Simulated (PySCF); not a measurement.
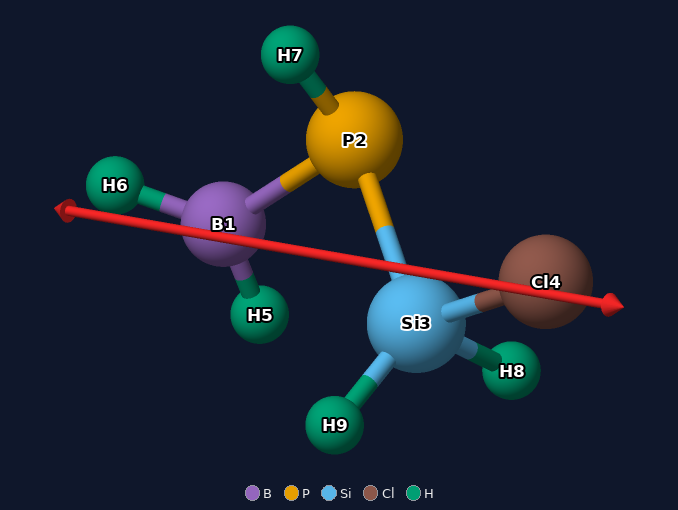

The double arrow shows the direction of the transition dipole to excited singlet state 2 (its length means nothing). Geometry: a frame of a GFN2-xTB molecular-dynamics simulation, not a minimum. Method: TDDFT PBE0/def2-SVPD, vertical, gas phase, core orbitals frozen in the response (PySCF 2.14.0).

### How is the transition polarised?

Close to the long direction B1···Cl4.

### Give its energy, strength and character.

5.16 eV (240 nm), oscillator strength 0.087, mainly HOMO−1 → LUMO (weight 0.86); transition dipole 2.10 D.

Timing: the TDDFT PBE0/def2-SVPD run behind this (9 atoms in its input) needed 6.1 s (wall time) on one thread of Intel Xeon Platinum 8488C, with a peak memory of 0.59 GiB. The host was shared, so the time is rough.
